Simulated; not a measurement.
# Geometry relaxation, with input and output: C$_{3}$H$_{9}$ClSi (charge +1)

System: C$_{3}$H$_{9}$ClSi, charge +1, multiplicity 2.
Method: HF/STO-3G, UHF.

The geometry was optimised with HF/STO-3G. Figures and captions count atoms from 1; the log counts them from 0 in places.

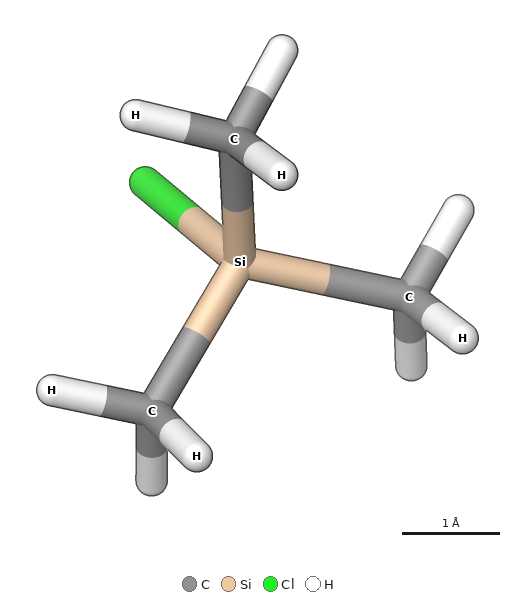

*The starting structure (stick view, seen at a tilt).*

Input:
```yaml
crystal:
  periodic: [false, false, false]
  atoms:
    - {symbol: C, position_ang: [-1.677377, 0.559046, 0.221455]}
    - {symbol: Si, position_ang: [0.107200, 0.304937, -0.230360]}
    - {symbol: C, position_ang: [1.205416, 0.336524, 1.268421]}
    - {symbol: C, position_ang: [0.348762, -1.246028, -1.225135]}
    - {symbol: Cl, position_ang: [0.674565, 1.918853, -1.449560]}
    - {symbol: H, position_ang: [-1.818497, 1.486683, 0.760123]}
    - {symbol: H, position_ang: [-2.025862, -0.248440, 0.853183]}
    - {symbol: H, position_ang: [-2.305848, 0.586932, -0.658792]}
    - {symbol: H, position_ang: [1.094868, 1.262143, 1.817600]}
    - {symbol: H, position_ang: [2.247240, 0.234750, 0.994870]}
    - {symbol: H, position_ang: [0.956149, -0.478224, 1.936709]}
    - {symbol: H, position_ang: [0.070537, -2.115552, -0.642834]}
    - {symbol: H, position_ang: [1.381525, -1.363943, -1.525274]}
    - {symbol: H, position_ang: [-0.258668, -1.237683, -2.120426]}
basis:
  gaussian:
    orbitals: STO-3G
total_charge: 1
magnetization:
  spin_polarized: true
  initial_magnetization: 1
hamiltonian:
  xc: hf
relax: {}
```

Hardware: 1 thread of Arm Neoverse V1, 24 GiB of memory available, shared host.

Launched with:
```bash
dft run input.yaml --threads 1 --pin off --max-ram 3480MiB --events-out events.jsonl --progress --plain --runs-dir runs
```

Log:
```
The last accepted step is kept in runs//last_step.txt (removed where the run ends without a failure and the disk answers)
Functional definition: HF
  name "HF"
  exchange = exact_x
  correlation = 0
582 factors; integrals over basis functions are off by at most 1.5e-5 eV
mean field evaluation 1: about -23329.1028 eV, gradient 1.5e1 eV
mean field evaluation 2: about -23329.1997 eV, gradient 1.5e1 eV
mean field evaluation 4: about -23331.6449 eV, gradient 1.6e0 eV
mean field evaluation 8: about -23331.6281 eV, gradient 1.4e0 eV
mean field evaluation 16: about -23332.4643 eV, gradient 5.3e-3 eV
mean field evaluation 32: about -23332.4643 eV, gradient 8.4e-6 eV
mean field evaluation 64: about -23332.4642 eV, gradient 8.9e-3 eV
mean field evaluation 96: about -23332.0661 eV, gradient 1.3e0 eV
mean field evaluation 128: about -23331.4018 eV, gradient 2.8e0 eV
mean field evaluation 160: about -23331.5918 eV, gradient 1.5e0 eV
mean field -23332.46426381 eV, -857.4522463826 hartree, gradient 6.3e-11 eV, S^2 0.752268; 2 other end points of the search recorded, 0 dependent functions left out
the calculation of the forces begins
reference -23332.46426381 eV, -857.4522463826 hartree; 29, 28 occupied and 13, 14 virtual orbitals, 582 factors
relax step   1: F+E_penalty+E_count = -23332.46426381 eV  Δ(F+E_penalty+E_count) = +0.000e0 eV  max|allowed force component| = 4.274e0 eV/Å  Δτ_max = 0.0000 Å  (433 SCF iters, accepted)
these checks for a lower state are left out or cut short: starts, cluster_reference, orbital_swaps, neighbouring_geometries, increment
582 factors; integrals over basis functions are off by at most 9.7e-6 eV
mean field -23333.10171823 eV, -857.4756724006 hartree, gradient 7.3e-9 eV, S^2 0.751124; 0 other end points of the search recorded, 0 dependent functions left out
the calculation of the forces begins
reference -23333.10171823 eV, -857.4756724006 hartree; 29, 28 occupied and 13, 14 virtual orbitals, 582 factors
relax step   2: F+E_penalty+E_count = -23333.10171823 eV  Δ(F+E_penalty+E_count) = -6.375e-1 eV  max|allowed force component| = 1.074e0 eV/Å  Δτ_max = 0.1945 Å  (82 SCF iters, accepted)
these checks for a lower state are left out or cut short: starts, cluster_reference, orbital_swaps, neighbouring_geometries, increment
582 factors; integrals over basis functions are off by at most 8.8e-6 eV
mean field evaluation 192: about -23333.1761 eV, gradient 7.5e-2 eV
mean field -23333.26982412 eV, -857.4818501782 hartree, gradient 4.9e-9 eV, S^2 0.750974; 0 other end points of the search recorded, 0 dependent functions left out
the calculation of the forces begins
reference -23333.26982412 eV, -857.4818501782 hartree; 29, 28 occupied and 13, 14 virtual orbitals, 582 factors
relax step   3: F+E_penalty+E_count = -23333.26982412 eV  Δ(F+E_penalty+E_count) = -1.681e-1 eV  max|allowed force component| = 6.440e-1 eV/Å  Δτ_max = 0.0960 Å  (84 SCF iters, accepted)
these checks for a lower state are left out or cut short: starts, cluster_reference, orbital_swaps, neighbouring_geometries, increment
582 factors; integrals over basis functions are off by at most 8.6e-6 eV
mean field -23333.30055241 eV, -857.4829794218 hartree, gradient 2.1e-9 eV, S^2 0.750876; 0 other end points of the search recorded, 0 dependent functions left out
the calculation of the forces begins
reference -23333.30055241 eV, -857.4829794218 hartree; 29, 28 occupied and 13, 14 virtual orbitals, 582 factors
relax step   4: F+E_penalty+E_count = -23333.30055241 eV  Δ(F+E_penalty+E_count) = -3.073e-2 eV  max|allowed force component| = 2.423e-1 eV/Å  Δτ_max = 0.0904 Å  (85 SCF iters, accepted)
these checks for a lower state are left out or cut short: starts, cluster_reference, orbital_swaps, neighbouring_geometries, increment
582 factors; integrals over basis functions are off by at most 8.4e-6 eV
mean field evaluation 224: about -23333.2980 eV, gradient 1.2e-1 eV
mean field -23333.29812278 eV, -857.4828901346 hartree, gradient 1.6e-9 eV, S^2 0.750870; 0 other end points of the search recorded, 0 dependent functions left out
the calculation of the forces begins
reference -23333.29812278 eV, -857.4828901346 hartree; 29, 28 occupied and 13, 14 virtual orbitals, 582 factors
relax step   5: F+E_penalty+E_count = -23333.29812278 eV  Δ(F+E_penalty+E_count) = +2.430e-3 eV  max|allowed force component| = 3.284e-1 eV/Å  Δτ_max = 0.0186 Å  (84 SCF iters, rejected (line search))
these checks for a lower state are left out or cut short: starts, cluster_reference, orbital_swaps, neighbouring_geometries, increment
582 factors; integrals over basis functions are off by at most 8.6e-6 eV
mean field -23333.30399179 eV, -857.4831058169 hartree, gradient 3.1e-9 eV, S^2 0.750865; 0 other end points of the search recorded, 0 dependent functions left out
the calculation of the forces begins
reference -23333.30399179 eV, -857.4831058169 hartree; 29, 28 occupied and 13, 14 virtual orbitals, 582 factors
relax step   6: F+E_penalty+E_count = -23333.30399179 eV  Δ(F+E_penalty+E_count) = -3.439e-3 eV  max|allowed force component| = 1.394e-2 eV/Å  Δτ_max = 0.0090 Å  (81 SCF iters, accepted)
these checks for a lower state are left out or cut short: starts, cluster_reference, orbital_swaps, neighbouring_geometries, increment
582 factors; integrals over basis functions are off by at most 8.6e-6 eV
mean field evaluation 256: about -23333.3039 eV, gradient 1.2e-1 eV
mean field -23333.30403208 eV, -857.4831072975 hartree, gradient 1.7e-9 eV, S^2 0.750864; 0 other end points of the search recorded, 0 dependent functions left out
the calculation of the forces begins
reference -23333.30403208 eV, -857.4831072975 hartree; 29, 28 occupied and 13, 14 virtual orbitals, 582 factors
relax step   7: F+E_penalty+E_count = -23333.30403208 eV  Δ(F+E_penalty+E_count) = -4.029e-5 eV  max|allowed force component| = 7.057e-3 eV/Å  Δτ_max = 0.0050 Å  (82 SCF iters, accepted)
582 factors; integrals over basis functions are off by at most 8.6e-6 eV
mean field evaluation 288: about -23333.3003 eV, gradient 3.8e-2 eV
mean field evaluation 320: about -23333.2993 eV, gradient 9.0e-3 eV
mean field evaluation 352: about -23332.2506 eV, gradient 2.8e0 eV
mean field evaluation 384: about -23333.3032 eV, gradient 2.9e-1 eV
```

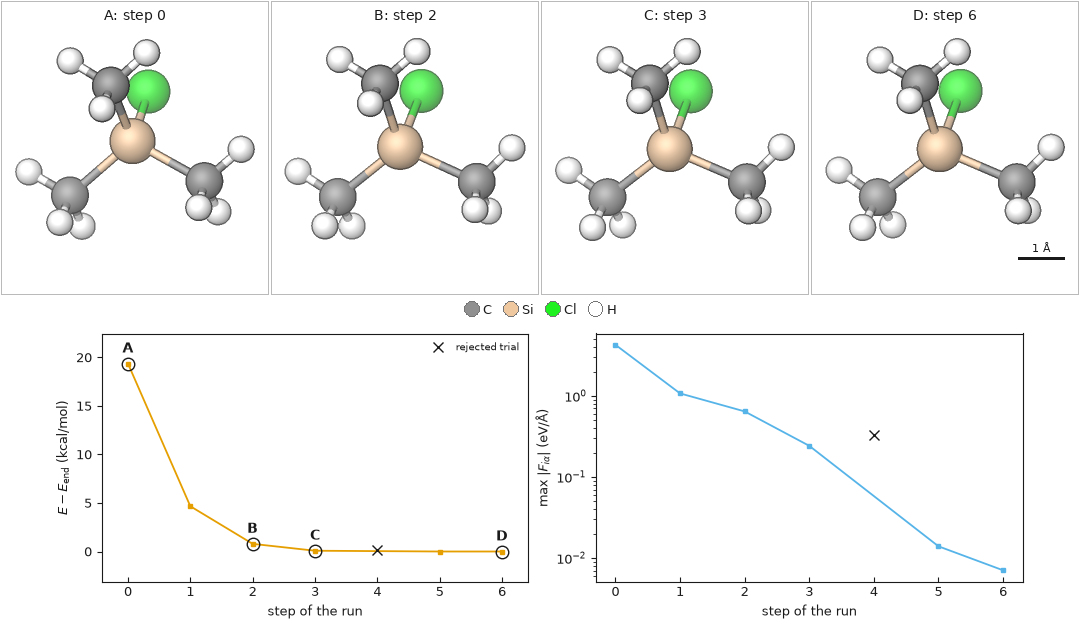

*Frames of the relaxation (ball-and-stick view, seen at a tilt) above the curves, on which the letters mark them (the first geometry is step 0 here and step 1 in the log).*

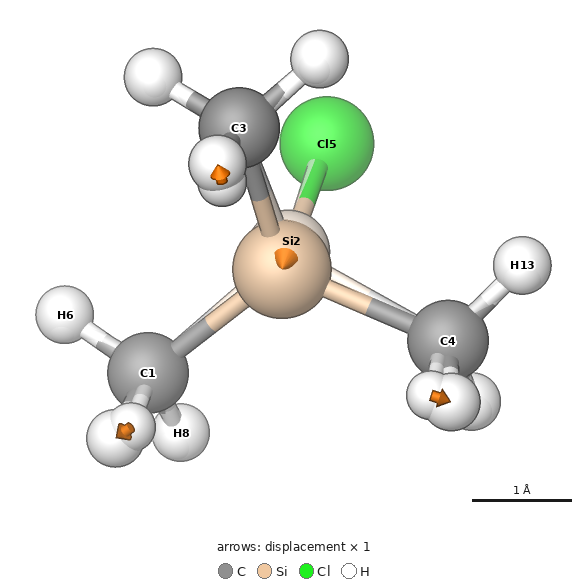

*Start (faint) and end (solid) with the displacements as orange arrows, at true length (ball-and-stick view, seen at a tilt). The two geometries are laid on each other by the best rigid fit.*

The atom that moves furthest after the best rigid fit is Si2 (0.34 Å). Largest moves by element: Si 0.34 Å, H 0.22 Å, Cl 0.07 Å, C 0.06 Å. Among the contacts that change: Si2–Cl5 2.101 → 2.499 Å, C1–Si2 1.858 → 1.849 Å. Among the angles that change: C4–Si2–Cl5 107.2° → 95.6°, C1–Si2–Cl5 107.2° → 97.5°, C1–Si2–C3 111.7° → 118.5°. The energy falls by 19.4 kcal/mol in 6 geometry steps. Largest force component: 4.3 eV/Å at the start, 0.0071 eV/Å at the end. The line search rejected the trial step at point 4 (counted from 0) and went back. (Atoms are counted from 1 in the order of the input.)

```
mean field -23333.30403208 eV, -857.4831072975 hartree, gradient 7.7e-6 eV, S^2 0.750864; 5 other end points of the search recorded, 0 dependent functions left out
the calculation of the forces begins
reference -23333.30403208 eV, -857.4831072975 hartree; 29, 28 occupied and 13, 14 virtual orbitals, 582 factors
Total energy: -23333.30403208 eV, -857.4831072975 hartree
Atom 0 at    -1.738229     0.569745     0.239828 Å, force     0.001478     0.002047    -0.001461 eV/Å
Atom 1 at     0.013461     0.043185    -0.027881 Å, force    -0.000800    -0.003176     0.001524 eV/Å
Atom 2 at     1.241266     0.339748     1.321894 Å, force     0.000080     0.002163    -0.001953 eV/Å
Atom 3 at     0.358794    -1.289971    -1.262138 Å, force     0.002082     0.007059    -0.004211 eV/Å
Atom 4 at     0.698326     1.933058    -1.511986 Å, force     0.000341     0.000381    -0.000854 eV/Å
Atom 5 at    -1.795612     1.527601     0.742059 Å, force    -0.000318    -0.001228    -0.000100 eV/Å
Atom 6 at    -2.227903    -0.166155     0.870278 Å, force    -0.000923    -0.000692     0.000391 eV/Å
Atom 7 at    -2.284933     0.625893    -0.693406 Å, force    -0.000007    -0.000181     0.000862 eV/Å
Atom 8 at     1.094325     1.304677     1.791296 Å, force     0.000129    -0.001273     0.000073 eV/Å
Atom 9 at     2.258851     0.274811     0.956836 Å, force    -0.000569    -0.000125     0.000654 eV/Å
Atom 10 at     1.109760    -0.423608     2.082677 Å, force     0.000375    -0.000804     0.000841 eV/Å
Atom 11 at     0.121010    -2.248144    -0.810648 Å, force    -0.001176    -0.001670     0.002848 eV/Å
Atom 12 at     1.403076    -1.309227    -1.548933 Å, force    -0.001012    -0.001201     0.000457 eV/Å
Atom 13 at    -0.252180    -1.181616    -2.149896 Å, force     0.000319    -0.001299     0.000929 eV/Å
Dipole moment:    -0.072187    -0.197813     0.156720 e Å
```

Trajectory as extended XYZ (Å, eV, eV/Å), 7 frames, from step=1 to step=7:
```
14
Properties=species:S:1:pos:R:3:forces:R:3 step=1 energy=-23332.46426
C    -1.6774    0.5590    0.2215   -0.0835   0.8047  -0.5685
Si    0.1072    0.3049   -0.2304   -1.7150  -4.2741   3.8143
C     1.2054    0.3365    1.2684    0.5353   0.7567  -0.3438
C     0.3488   -1.2460   -1.2251    0.4363   0.3624  -1.1249
Cl    0.6746    1.9189   -1.4496    0.9635   2.5704  -2.1068
H    -1.8185    1.4867    0.7601   -0.0573   0.0257   0.0892
H    -2.0259   -0.2484    0.8532    0.2724  -0.1422   0.0045
H    -2.3058    0.5869   -0.6588   -0.1073  -0.0328  -0.0212
H     1.0949    1.2621    1.8176   -0.0100   0.0220   0.1065
H     2.2472    0.2347    0.9949    0.0903  -0.0480   0.0505
H     0.9561   -0.4782    1.9367   -0.2286  -0.1034  -0.1774
H     0.0705   -2.1156   -0.6428   -0.1073   0.2063   0.3394
H     1.3815   -1.3639   -1.5253    0.1004  -0.0813   0.0035
H    -0.2587   -1.2377   -2.1204   -0.0894  -0.0664  -0.0653
14
Properties=species:S:1:pos:R:3:forces:R:3 step=2 energy=-23333.10172
C    -1.7314    0.5873    0.2197    0.4551  -0.2052   0.0654
Si    0.0519    0.1642   -0.1080   -0.2318  -0.9614   0.4335
C     1.2513    0.3570    1.3029   -0.4143  -0.1381  -0.2503
C     0.3672   -1.2615   -1.2793   -0.1860   0.3765   0.5921
Cl    0.6781    1.8821   -1.4670    0.4004   1.0739  -0.8742
H    -1.8509    1.5191    0.7581    0.0499  -0.0046  -0.0017
H    -2.0863   -0.2177    0.8522   -0.3226   0.0421   0.0803
H    -2.3390    0.6107   -0.6765    0.0972  -0.0249  -0.0371
H     1.1251    1.2897    1.8384   -0.0374   0.0022  -0.0335
H     2.2869    0.2530    1.0037   -0.0532  -0.0132  -0.0916
H     1.0068   -0.4561    1.9761    0.1989   0.0018   0.2697
H     0.0870   -2.1285   -0.6909    0.0662  -0.2951  -0.2452
H     1.4077   -1.3636   -1.5632   -0.0176   0.0734   0.0441
H    -0.2542   -1.2357   -2.1662   -0.0048   0.0724   0.0486
14
Properties=species:S:1:pos:R:3:forces:R:3 step=3 energy=-23333.26982
C    -1.7359    0.5747    0.2364    0.2047  -0.0381  -0.0309
Si    0.0372    0.1196   -0.0769   -0.1483  -0.6440   0.2712
C     1.2423    0.3449    1.3180   -0.1403  -0.0115  -0.1564
C     0.3622   -1.2767   -1.2686   -0.0988   0.1780   0.3096
Cl    0.7056    1.9301   -1.5327    0.0705   0.2167  -0.1481
H    -1.8273    1.5221    0.7541   -0.0020  -0.0198  -0.0080
H    -2.1617   -0.1992    0.8724    0.0065   0.1131  -0.0828
H    -2.3105    0.6134   -0.6813    0.0010  -0.0060   0.0285
H     1.1100    1.2957    1.8204    0.0039  -0.0203  -0.0058
H     2.2688    0.2594    0.9818   -0.0199  -0.0043   0.0210
H     1.0536   -0.4471    2.0406    0.0633   0.1087  -0.0621
H     0.1033   -2.2011   -0.7514    0.0720   0.1429  -0.1681
H     1.4059   -1.3317   -1.5553   -0.0386  -0.0052   0.0042
H    -0.2535   -1.2039   -2.1576    0.0260  -0.0102   0.0276
14
Properties=species:S:1:pos:R:3:forces:R:3 step=4 energy=-23333.30055
C    -1.7417    0.5737    0.2400   -0.0113  -0.1603   0.0886
Si    0.0141    0.0467   -0.0288   -0.0103  -0.0357   0.0208
C     1.2443    0.3432    1.3245   -0.0696  -0.1559   0.0673
C     0.3603   -1.2907   -1.2663   -0.0642  -0.1306   0.1486
Cl    0.6971    1.9199   -1.5113    0.0174   0.0527  -0.0367
H    -1.8032    1.5324    0.7422    0.0196  -0.0420  -0.0119
H    -2.2277   -0.1687    0.8739    0.0685   0.1562  -0.1245
H    -2.2892    0.6274   -0.6940    0.0166  -0.0119   0.0376
H     1.1007    1.3084    1.7964   -0.0130  -0.0394  -0.0236
H     2.2627    0.2756    0.9593   -0.0383  -0.0076   0.0177
H     1.1069   -0.4258    2.0852    0.0488   0.1577  -0.1317
H     0.1212   -2.2542   -0.8123    0.0625   0.2422  -0.1208
H     1.4056   -1.3078   -1.5537   -0.0444  -0.0103   0.0230
H    -0.2509   -1.1801   -2.1551    0.0177  -0.0150   0.0457
14
Properties=species:S:1:pos:R:3:forces:R:3 step=5 energy=-23333.29812 accepted=F
C    -1.7399    0.5699    0.2405    0.1440   0.2412  -0.1696
Si    0.0137    0.0416   -0.0290   -0.0184  -0.0681   0.0364
C     1.2421    0.3397    1.3235    0.0315   0.2501  -0.2101
C     0.3588   -1.2952   -1.2634    0.0935   0.3265  -0.1871
Cl    0.6959    1.9371   -1.5045    0.0007  -0.0113  -0.0044
H    -1.7961    1.5275    0.7441    0.0232  -0.0015  -0.0220
H    -2.2326   -0.1567    0.8669   -0.1121  -0.2623   0.2025
H    -2.2901    0.6285   -0.6903    0.0300   0.0080  -0.0264
H     1.0933    1.3046    1.7932   -0.0037   0.0004  -0.0319
H     2.2611    0.2769    0.9626   -0.0046   0.0106  -0.0391
H     1.1168   -0.4150    2.0835   -0.0799  -0.2648   0.2142
H     0.1253   -2.2500   -0.8233   -0.1127  -0.3284   0.2402
H     1.4023   -1.3182   -1.5518    0.0172   0.0489   0.0036
H    -0.2508   -1.1906   -2.1522   -0.0089   0.0508  -0.0061
14
Properties=species:S:1:pos:R:3:forces:R:3 step=6 energy=-23333.30399
C    -1.7389    0.5698    0.2403    0.0092   0.0076  -0.0060
Si    0.0133    0.0432   -0.0274   -0.0024  -0.0092   0.0045
C     1.2415    0.3397    1.3227   -0.0021   0.0085  -0.0101
C     0.3590   -1.2894   -1.2627    0.0031   0.0139  -0.0056
Cl    0.6986    1.9284   -1.5138    0.0019   0.0097  -0.0031
H    -1.7963    1.5282    0.7419    0.0009  -0.0088  -0.0024
H    -2.2284   -0.1658    0.8713   -0.0016  -0.0008   0.0010
H    -2.2858    0.6255   -0.6930    0.0037  -0.0019   0.0059
H     1.0951    1.3052    1.7916   -0.0004  -0.0087  -0.0028
H     2.2592    0.2742    0.9577   -0.0069  -0.0011   0.0021
H     1.1095   -0.4232    2.0838    0.0005  -0.0009   0.0018
H     0.1216   -2.2481   -0.8122   -0.0009  -0.0021   0.0021
H     1.4035   -1.3077   -1.5496   -0.0090  -0.0027   0.0040
H    -0.2519   -1.1801   -2.1506    0.0039  -0.0037   0.0087
14
Properties=species:S:1:pos:R:3:forces:R:3 step=7 energy=-23333.30403
C    -1.7382    0.5697    0.2398    0.0015   0.0020  -0.0015
Si    0.0135    0.0432   -0.0279   -0.0008  -0.0032   0.0015
C     1.2413    0.3397    1.3219    0.0001   0.0022  -0.0020
C     0.3588   -1.2900   -1.2621    0.0021   0.0071  -0.0042
Cl    0.6983    1.9331   -1.5120    0.0003   0.0004  -0.0009
H    -1.7956    1.5276    0.7421   -0.0003  -0.0012  -0.0001
H    -2.2279   -0.1662    0.8703   -0.0009  -0.0007   0.0004
H    -2.2849    0.6259   -0.6934    0.0000  -0.0002   0.0009
H     1.0943    1.3047    1.7913    0.0001  -0.0013   0.0001
H     2.2589    0.2748    0.9568   -0.0006  -0.0001   0.0007
H     1.1098   -0.4236    2.0827    0.0004  -0.0008   0.0008
H     0.1210   -2.2481   -0.8106   -0.0012  -0.0017   0.0028
H     1.4031   -1.3092   -1.5489   -0.0010  -0.0012   0.0005
H    -0.2522   -1.1816   -2.1499    0.0003  -0.0013   0.0009
```

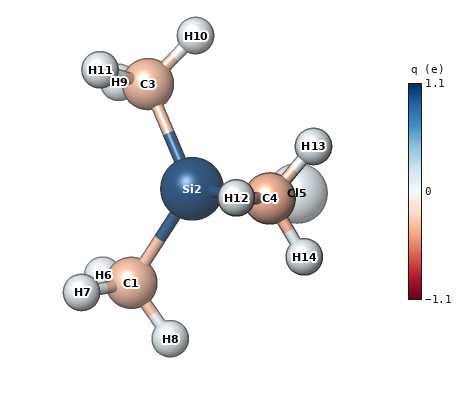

*Mulliken charges, as the colour of each atom (ball-and-stick view, seen at a tilt; atoms are numbered from 1 in the order of the input).*

By element: C −0.39 to −0.38, Si +1.04, Cl +0.16 and H +0.10 to +0.11 e.

Key numbers:

```csv
quantity,value
outcome,converged
total energy,−857.483107 hartree
basis functions,42
largest force,0.008 eV/Å
⟨S²⟩,0.751
SCF solution under orbital rotations,stable
wall time,20 s
peak memory,0.16 GiB
```
